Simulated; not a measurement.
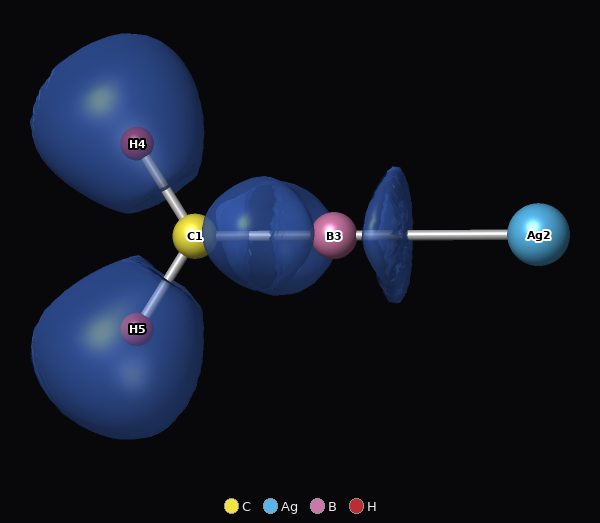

Figure 1: CH₂AgB (SMILES C=[B][Ag]). Isosurface of the ELF at 0.8 (blue), seen across its widest extent. Only the valence region is drawn (cores and ρ < 0.01 e/Å³ removed).

Geometry: PBE0-D3(BJ)/def2-SVP; core potentials replace the inner electrons of Ag.

Theory: isolated molecule in a Gaussian basis; Kohn-Sham density functional theory, functional PBE0.

Input

```
crystal:
  periodic: [false, false, false]
  atoms:
    - symbol: C
      position_ang: [-0.246420, -0.927914, -0.331002]
    - symbol: Ag
      position_ang: [1.157066, 0.194540, 2.620180]
    - symbol: B
      position_ang: [0.321048, -0.474118, 0.862233]
    - symbol: H
      position_ang: [-1.287106, -0.714527, -0.600033]
    - symbol: H
      position_ang: [0.320441, -1.520141, -1.058236]
basis:
  gaussian:
    orbitals: def2-TZVPD
output:
  forces: true
  orbitals: {seedname: orbitals}
hamiltonian:
  xc: pbe0
```

Command:

```sh
dft run input.yaml --threads 1 --pin off --max-ram 2610MiB --events-out events.jsonl --progress --plain --runs-dir runs
```

Q: What do the ELF domains correspond to?

A: At this value the surface marks out one region between bonded B–C atoms (shared pairs), two regions around hydrogen nuclei and one lobe of the valence shell of B pointing towards Ag (polar bonds).

Values along some short contacts:
C–B (1.40 Å): the ELF peaks at about 0.95 between the atoms: a covalent bond. Ag–B (2.06 Å): the ELF peaks at about 0.85 in the valence shell of B, 0.7 Å from its nucleus, and is about 0.30 at the midpoint.

Timing: the run behind this (5 atoms in its input) took 2 s of wall time on one thread of Intel Xeon 6975P-C (Granite Rapids). The host was shared with other jobs. The program was a development build.
